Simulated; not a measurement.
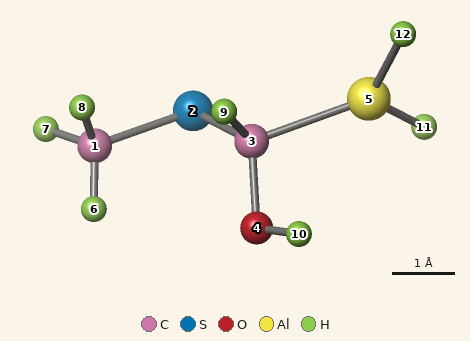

The starting structure (ball-and-stick view, seen at a tilt; atoms are numbered from 1 in the order of the input). Sticks mark near contacts.

**Geometry relaxation, with input and output: C₂H₇AlOS (part 1 of 3)**

The run: geometry relaxation of C₂H₇AlOS, SMILES CS[CH](O)[AlH2]. Method and program: RKS PBE0-D4/STO-3G.

It belongs to a series of runs on one base structure; here: end point B relaxed. Figures and captions count atoms from 1; the log counts them from 0 in places.

Input
```yaml
crystal:
  periodic: [false, false, false]
  atoms:
    - { symbol: C, position_ang: [-1.8331, -0.5637, 0.9895] }
    - { symbol: S, position_ang: [-1.1848, 0.3501, -0.4609] }
    - { symbol: C, position_ang: [0.5309, 0.0895, 0.005] }
    - { symbol: O, position_ang: [0.9832, -1.2571, -0.0743] }
    - { symbol: Al, position_ang: [1.7497, 1.1925, -1.169] }
    - { symbol: H, position_ang: [-1.5571, -1.564, 0.9776] }
    - { symbol: H, position_ang: [-2.9618, -0.4818, 0.9207] }
    - { symbol: H, position_ang: [-1.5208, -0.0085, 1.9117] }
    - { symbol: H, position_ang: [0.727, 0.4531, 1.1028] }
    - { symbol: H, position_ang: [1.96278, -1.19495, 0.04024] }
    - { symbol: H, position_ang: [1.7498, 0.9564, -2.7081] }
    - { symbol: H, position_ang: [2.6923, 2.3374, -0.4889] }
basis:
  gaussian: { orbitals: STO-3G }
hamiltonian:
  xc: pbe0
  dispersion: d4
relax:
  f_tol: 0.015
  max_steps: 40
```

Launched with:
```bash
dft run input.yaml --threads 1 --pin off --max-ram 2048MiB --backend cpu --events-out ev --progress --plain --runs-dir out
```

Log
```
The last accepted step is kept in [file] (removed where the run ends without a failure and the disk answers)
Engine: dft, x86_64-unknown-linux-gnu
Functional definition: PBE0
  parameter a = 0.25
  parameter kappa = 0.804
  parameter beta = 0.06672455060314922
  exchange = (1 - a)*pbe_x(kappa = kappa, mu = beta*pi^2/3) + a*exact_x
  correlation = pbe_c(beta = beta)
558 factors; integrals over basis functions are off by at most 1.4e-5 eV
mean field evaluation 1: about -21399.6686 eV, gradient 2.2e1 eV
mean field evaluation 2: about -21400.3740 eV, gradient 1.8e1 eV
mean field evaluation 4: about -21401.4153 eV, gradient 6.5e-1 eV
mean field evaluation 8: about -21401.3844 eV, gradient 2.1e-2 eV
mean field -21401.38439774 eV, -786.4863702377 hartree, gradient 1.6e-5 eV, S^2 0.000000; 0 other end points of the search recorded, 0 dependent functions left out
the calculation of the forces begins
reference -21401.38441672 eV, -786.4863709350 hartree; 28, 28 occupied and 12, 12 virtual orbitals, 558 factors
relax step   1: F+E_penalty+E_count = -21401.61011561 eV  Δ(F+E_penalty+E_count) = +0.000e0 eV  max|allowed force component| = 4.354e0 eV/Å  Δτ_max = 0.0000 Å  (22 SCF iters, accepted)
these checks for a lower state are left out or cut short: starts, cluster_reference, orbital_swaps, neighbouring_geometries, increment
558 factors; integrals over basis functions are off by at most 1.8e-5 eV
mean field evaluation 16: about -21402.0466 eV, gradient 3.3e-1 eV
mean field -21402.01365069 eV, -786.5094948571 hartree, gradient 9.4e-6 eV, S^2 0.000000; 0 other end points of the search recorded, 0 dependent functions left out
[... from here on the field's lines of each further geometry are left out, up to the last ...]
relax step   2: F+E_penalty+E_count = -21402.23746264 eV  Δ(F+E_penalty+E_count) = -6.273e-1 eV  max|allowed force component| = 1.359e0 eV/Å  Δτ_max = 0.1673 Å  (25 SCF iters, accepted)
relax step   3: F+E_penalty+E_count = -21402.38082521 eV  Δ(F+E_penalty+E_count) = -1.434e-1 eV  max|allowed force component| = 4.257e-1 eV/Å  Δτ_max = 0.0861 Å  (25 SCF iters, accepted)
relax step   4: F+E_penalty+E_count = -21402.39600671 eV  Δ(F+E_penalty+E_count) = -1.518e-2 eV  max|allowed force component| = 1.765e-1 eV/Å  Δτ_max = 0.0906 Å  (25 SCF iters, accepted)
relax step   5: F+E_penalty+E_count = -21402.40747060 eV  Δ(F+E_penalty+E_count) = -1.146e-2 eV  max|allowed force component| = 1.941e-1 eV/Å  Δτ_max = 0.0638 Å  (25 SCF iters, accepted)
relax step   6: F+E_penalty+E_count = -21402.40936303 eV  Δ(F+E_penalty+E_count) = -1.892e-3 eV  max|allowed force component| = 3.389e-1 eV/Å  Δτ_max = 0.0988 Å  (25 SCF iters, accepted)
relax step   7: F+E_penalty+E_count = -21402.41250579 eV  Δ(F+E_penalty+E_count) = -3.143e-3 eV  max|allowed force component| = 4.043e-2 eV/Å  Δτ_max = 0.0375 Å  (24 SCF iters, accepted)
relax step   8: F+E_penalty+E_count = -21402.41259932 eV  Δ(F+E_penalty+E_count) = -9.353e-5 eV  max|allowed force component| = 3.540e-2 eV/Å  Δτ_max = 0.0174 Å  (26 SCF iters, accepted)
relax step   9: F+E_penalty+E_count = -21402.41319490 eV  Δ(F+E_penalty+E_count) = -5.956e-4 eV  max|allowed force component| = 1.253e-2 eV/Å  Δτ_max = 0.0254 Å  (25 SCF iters, accepted)
relax step  10: F+E_penalty+E_count = -21402.41333398 eV  Δ(F+E_penalty+E_count) = -1.391e-4 eV  max|allowed force component| = 3.266e-2 eV/Å  Δτ_max = 0.0238 Å  (25 SCF iters, accepted)
relax step  11: F+E_penalty+E_count = -21402.41353723 eV  Δ(F+E_penalty+E_count) = -2.033e-4 eV  max|allowed force component| = 2.483e-2 eV/Å  Δτ_max = 0.0171 Å  (21 SCF iters, accepted)
relax step  12: F+E_penalty+E_count = -21402.41391625 eV  Δ(F+E_penalty+E_count) = -3.790e-4 eV  max|allowed force component| = 3.412e-2 eV/Å  Δτ_max = 0.0320 Å  (25 SCF iters, accepted)
relax step  13: F+E_penalty+E_count = -21402.41334757 eV  Δ(F+E_penalty+E_count) = +5.687e-4 eV  max|allowed force component| = 2.773e-1 eV/Å  Δτ_max = 0.1966 Å  (25 SCF iters, rejected (line search))
relax step  14: F+E_penalty+E_count = -21402.40661959 eV  Δ(F+E_penalty+E_count) = +7.297e-3 eV  max|allowed force component| = 2.772e-1 eV/Å  Δτ_max = 0.0982 Å  (24 SCF iters, rejected (line search))
relax step  15: F+E_penalty+E_count = -21402.41481748 eV  Δ(F+E_penalty+E_count) = -9.012e-4 eV  max|allowed force component| = 3.018e-2 eV/Å  Δτ_max = 0.0479 Å  (25 SCF iters, accepted)
relax step  16: F+E_penalty+E_count = -21402.41650203 eV  Δ(F+E_penalty+E_count) = -1.685e-3 eV  max|allowed force component| = 8.452e-2 eV/Å  Δτ_max = 0.0975 Å  (24 SCF iters, accepted)
relax step  17: F+E_penalty+E_count = -21402.41722215 eV  Δ(F+E_penalty+E_count) = -7.201e-4 eV  max|allowed force component| = 2.727e-1 eV/Å  Δτ_max = 0.1429 Å  (24 SCF iters, accepted)
relax step  18: F+E_penalty+E_count = -21402.42049579 eV  Δ(F+E_penalty+E_count) = -3.274e-3 eV  max|allowed force component| = 1.643e-1 eV/Å  Δτ_max = 0.0210 Å  (26 SCF iters, accepted)
relax step  19: F+E_penalty+E_count = -21402.43572690 eV  Δ(F+E_penalty+E_count) = -1.523e-2 eV  max|allowed force component| = 1.078e-1 eV/Å  Δτ_max = 0.1997 Å  (25 SCF iters, accepted)
relax step  20: F+E_penalty+E_count = -21402.45322103 eV  Δ(F+E_penalty+E_count) = -1.749e-2 eV  max|allowed force component| = 2.200e-1 eV/Å  Δτ_max = 0.1951 Å  (24 SCF iters, accepted)
relax step  21: F+E_penalty+E_count = -21402.48619512 eV  Δ(F+E_penalty+E_count) = -3.297e-2 eV  max|allowed force component| = 4.308e-1 eV/Å  Δτ_max = 0.1966 Å  (25 SCF iters, accepted)
relax step  22: F+E_penalty+E_count = -21402.52742319 eV  Δ(F+E_penalty+E_count) = -4.123e-2 eV  max|allowed force component| = 6.288e-1 eV/Å  Δτ_max = 0.1978 Å  (24 SCF iters, accepted)
relax step  23: F+E_penalty+E_count = -21402.63296984 eV  Δ(F+E_penalty+E_count) = -1.055e-1 eV  max|allowed force component| = 6.339e-1 eV/Å  Δτ_max = 0.2000 Å  (25 SCF iters, accepted)
relax step  24: F+E_penalty+E_count = -21402.74149753 eV  Δ(F+E_penalty+E_count) = -1.085e-1 eV  max|allowed force component| = 8.583e-1 eV/Å  Δτ_max = 0.1978 Å  (25 SCF iters, accepted)
relax step  25: F+E_penalty+E_count = -21402.81727643 eV  Δ(F+E_penalty+E_count) = -7.578e-2 eV  max|allowed force component| = 3.501e-1 eV/Å  Δτ_max = 0.2000 Å  (25 SCF iters, accepted)
relax step  26: F+E_penalty+E_count = -21402.86404937 eV  Δ(F+E_penalty+E_count) = -4.677e-2 eV  max|allowed force component| = 7.781e-1 eV/Å  Δτ_max = 0.1953 Å  (25 SCF iters, accepted)
relax step  27: F+E_penalty+E_count = -21402.88599469 eV  Δ(F+E_penalty+E_count) = -2.195e-2 eV  max|allowed force component| = 1.606e0 eV/Å  Δτ_max = 0.1944 Å  (25 SCF iters, accepted)
relax step  28: F+E_penalty+E_count = -21402.96110587 eV  Δ(F+E_penalty+E_count) = -7.511e-2 eV  max|allowed force component| = 1.008e0 eV/Å  Δτ_max = 0.1996 Å  (31 SCF iters, accepted)
relax step  29: F+E_penalty+E_count = -21403.03941072 eV  Δ(F+E_penalty+E_count) = -7.830e-2 eV  max|allowed force component| = 4.879e-1 eV/Å  Δτ_max = 0.1995 Å  (31 SCF iters, accepted)
relax step  30: F+E_penalty+E_count = -21403.10819416 eV  Δ(F+E_penalty+E_count) = -6.878e-2 eV  max|allowed force component| = 8.850e-1 eV/Å  Δτ_max = 0.1999 Å  (31 SCF iters, accepted)
relax step  31: F+E_penalty+E_count = -21403.14185144 eV  Δ(F+E_penalty+E_count) = -3.366e-2 eV  max|allowed force component| = 7.877e-1 eV/Å  Δτ_max = 0.1254 Å  (25 SCF iters, accepted)
relax step  32: F+E_penalty+E_count = -21403.14914332 eV  Δ(F+E_penalty+E_count) = -7.292e-3 eV  max|allowed force component| = 5.511e-1 eV/Å  Δτ_max = 0.1376 Å  (24 SCF iters, accepted)
relax step  33: F+E_penalty+E_count = -21403.15522470 eV  Δ(F+E_penalty+E_count) = -6.081e-3 eV  max|allowed force component| = 2.187e-1 eV/Å  Δτ_max = 0.0317 Å  (25 SCF iters, accepted)
relax step  34: F+E_penalty+E_count = -21403.15682261 eV  Δ(F+E_penalty+E_count) = -1.598e-3 eV  max|allowed force component| = 5.095e-2 eV/Å  Δτ_max = 0.0231 Å  (27 SCF iters, accepted)
relax step  35: F+E_penalty+E_count = -21403.15626375 eV  Δ(F+E_penalty+E_count) = +5.589e-4 eV  max|allowed force component| = 1.254e-1 eV/Å  Δτ_max = 0.0387 Å  (25 SCF iters, rejected (line search))
relax step  36: F+E_penalty+E_count = -21403.15721848 eV  Δ(F+E_penalty+E_count) = -3.959e-4 eV  max|allowed force component| = 1.676e-2 eV/Å  Δτ_max = 0.0189 Å  (25 SCF iters, accepted)
relax step  37: F+E_penalty+E_count = -21403.15740078 eV  Δ(F+E_penalty+E_count) = -1.823e-4 eV  max|allowed force component| = 1.866e-2 eV/Å  Δτ_max = 0.0260 Å  (25 SCF iters, accepted)
relax step  38: F+E_penalty+E_count = -21403.15728609 eV  Δ(F+E_penalty+E_count) = +1.147e-4 eV  max|allowed force component| = 2.817e-2 eV/Å  Δτ_max = 0.0052 Å  (21 SCF iters, rejected (line search))
the calculation of the forces begins
reference -21402.91611529 eV, -786.5426598193 hartree; 28, 28 occupied and 12, 12 virtual orbitals, 565 factors
relax step  39: F+E_penalty+E_count = -21403.15743593 eV  Δ(F+E_penalty+E_count) = -3.514e-5 eV  max|allowed force component| = 4.520e-3 eV/Å  Δτ_max = 0.0025 Å  (20 SCF iters, accepted)
565 factors; integrals over basis functions are off by at most 2.4e-5 eV
mean field evaluation 288: about -21402.9158 eV, gradient 2.6e-1 eV
```

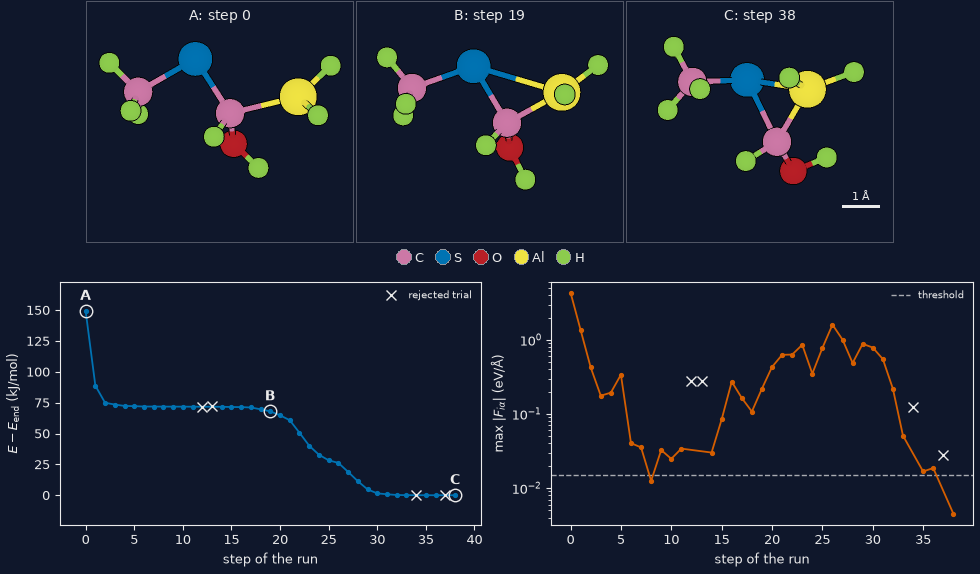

Frames of the relaxation (ball-and-stick view, seen at a tilt) above the curves, on which the letters mark them (the first geometry is step 0 here and step 1 in the log).

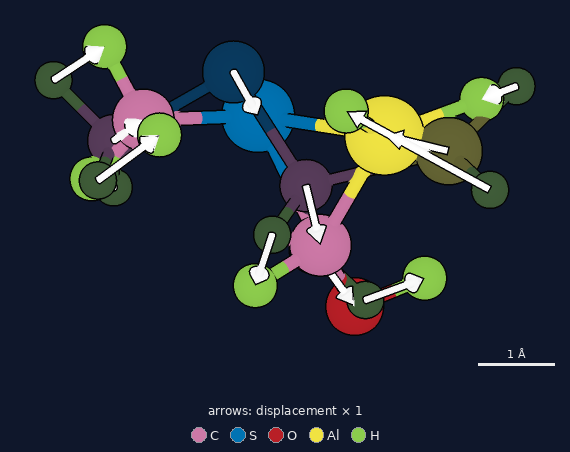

Start (faint) and end (solid) with the displacements as white arrows, at true length (ball-and-stick view, seen at a tilt). The two geometries are laid on each other by the best rigid fit. Over 38 geometry steps the energy falls by 149.3 kJ/mol. Largest force component: 4.4 eV/Å at the start, 0.0045 eV/Å at the end. The line search rejected the trial steps at points 12, 13, 34, 37 (counted from 0) and went back. The largest move after the best rigid fit is that of H12, 2.17 Å. Largest moves by element: H 2.17 Å, S 0.98 Å, O 0.97 Å, C 0.88 Å, Al 0.88 Å. Among the contacts that change: S2–Al5 3.134 → 2.286 Å, S2–C3 1.797 → 1.995 Å, Al5–H12 1.632 → 1.496 Å, C3–Al5 2.020 → 1.918 Å. New bonds form: S2–Al5 (3.13 → 2.29 Å). Among the angles that change: S2–C3–Al5 110.3° → 71.4°, O4–C3–Al5 107.0° → 131.2°, Al5–C3–H9 105.9° → 120.7°. (Atoms are counted from 1 in the order of the input.)

```
mean field -21402.91609704 eV, -786.5426591486 hartree, gradient 1.4e-5 eV, S^2 0.000000; 1 other end points of the search recorded, 0 dependent functions left out
the calculation of the forces begins
reference -21402.91611529 eV, -786.5426598193 hartree; 28, 28 occupied and 12, 12 virtual orbitals, 565 factors
Total energy: -21403.15745417 eV, -786.5515288597 hartree
Atom 0 at    -1.653732     0.087672     0.779919 Å, force     0.001759    -0.001553    -0.000761 eV/Å
Atom 1 at    -0.671132    -0.431213    -0.655541 Å, force    -0.000261    -0.000904     0.001347 eV/Å
Atom 2 at     1.114628    -0.544235     0.226308 Å, force     0.002019    -0.000483     0.000999 eV/Å
Atom 3 at     1.795337    -1.753078    -0.060877 Å, force    -0.003577     0.002705     0.003140 eV/Å
Atom 4 at     1.015053     1.109471    -0.741148 Å, force    -0.003050    -0.000851    -0.001325 eV/Å
Atom 5 at    -1.756630    -0.738416     1.496212 Å, force    -0.001487     0.001535    -0.001572 eV/Å
Atom 6 at    -2.656824     0.378173     0.441624 Å, force     0.001433     0.001514     0.000338 eV/Å
Atom 7 at    -1.201490     0.945890     1.295279 Å, force    -0.000102    -0.000876     0.000590 eV/Å
Atom 8 at     0.846982    -0.588807     1.299774 Å, force    -0.000475    -0.001097     0.001354 eV/Å
Atom 9 at     2.245507    -1.570930    -0.957349 Å, force     0.003012     0.000454    -0.004520 eV/Å
Atom 10 at     1.620658     1.080332    -2.109213 Å, force     0.000383    -0.000417     0.000284 eV/Å
Atom 11 at     0.639723     2.334091     0.031354 Å, force     0.000343    -0.000026     0.000127 eV/Å
Dipole moment:    -0.172256     0.030342     0.054379 e Å
```

Trajectory as extended XYZ (Å, eV, eV/Å), 39 frames, from step=1 to step=39
```
12
Properties=species:S:1:pos:R:3:forces:R:3 step=1 energy=-21401.61012
C    -1.8331   -0.5637    0.9895   -2.6673   4.3539  -0.2404
S    -1.1848    0.3501   -0.4609    0.1058  -1.0039   0.7086
C     0.5309    0.0895    0.0050    2.6319   3.9697   0.7032
O     0.9832   -1.2571   -0.0743   -1.9504  -2.8778  -0.5378
Al    1.7497    1.1925   -1.1690    0.1783   1.3310   0.3376
H    -1.5571   -1.5640    0.9776    0.9374  -2.7011   0.2376
H    -2.9618   -0.4818    0.9207    1.2958  -0.3481   0.2743
H    -1.5208   -0.0085    1.9117   -0.1350  -0.9396  -0.5090
H     0.7270    0.4531    1.1028   -0.8211  -0.4032  -1.5263
H     1.9628   -1.1949    0.0402    1.6034   0.2510   0.3352
H     1.7498    0.9564   -2.7081    0.0908   0.1108   1.1819
H     2.6923    2.3374   -0.4889   -1.2697  -1.7427  -0.9649
12
Properties=species:S:1:pos:R:3:forces:R:3 step=2 energy=-21402.23746
C    -1.8958   -0.5416    1.0004    0.6095   0.6136  -0.0352
S    -1.0901    0.3234   -0.4016   -1.0737   0.2160  -0.5517
C     0.6746    0.1631   -0.0388   -0.2923   0.2616   1.2244
O     0.9635   -1.2817   -0.0917    0.4158  -0.2290  -0.1995
Al    1.7222    1.3351   -1.2193   -0.5257  -1.3586  -0.1306
H    -1.6012   -1.5912    1.0112    0.0529  -0.3486   0.1525
H    -2.9925   -0.4881    0.9149    0.2290   0.1071  -0.2554
H    -1.6133   -0.0775    1.9610   -0.0254  -0.1815  -0.0772
H     0.7550    0.4922    1.0410    0.4128  -0.1156  -0.5269
H     1.9619   -1.3238    0.1438   -0.1535   0.0721   0.0255
H     1.7983    1.0404   -2.6825   -0.1854   0.1034  -0.1035
H     2.6556    2.2587   -0.5922    0.5361   0.8596   0.4775
12
Properties=species:S:1:pos:R:3:forces:R:3 step=3 energy=-21402.38083
C    -1.8385   -0.5107    0.9735    0.0109   0.1750  -0.2927
S    -1.1071    0.3356   -0.4685   -0.1015  -0.1927   0.4007
C     0.6402    0.1375   -0.0086    0.1891   0.2903   0.0352
O     0.9561   -1.3047   -0.1115    0.0997  -0.1633  -0.0304
Al    1.7032    1.2793   -1.1796   -0.1362  -0.4257  -0.0349
H    -1.5370   -1.5670    1.0091    0.0045   0.0370   0.0218
H    -2.9310   -0.4642    0.8850   -0.0161  -0.0286   0.0018
H    -1.5519   -0.0330    1.9223    0.0333  -0.0040  -0.0494
H     0.7464    0.4540    1.0613   -0.0310  -0.1011  -0.2261
H     1.9426   -1.3317    0.1695   -0.1399   0.0567   0.0404
H     1.7164    1.0329   -2.6570   -0.0794   0.0433   0.0005
H     2.5986    2.2809   -0.5490    0.1667   0.3130   0.1332
```

Time and hardware: the PBE0-D4/STO-3G relaxation behind this (12 atoms in its input) took 73 s of wall time on one thread of Intel Xeon 6975P-C (Granite Rapids), with a peak memory of 0.17 GiB. The host was shared, and the program was a development build.
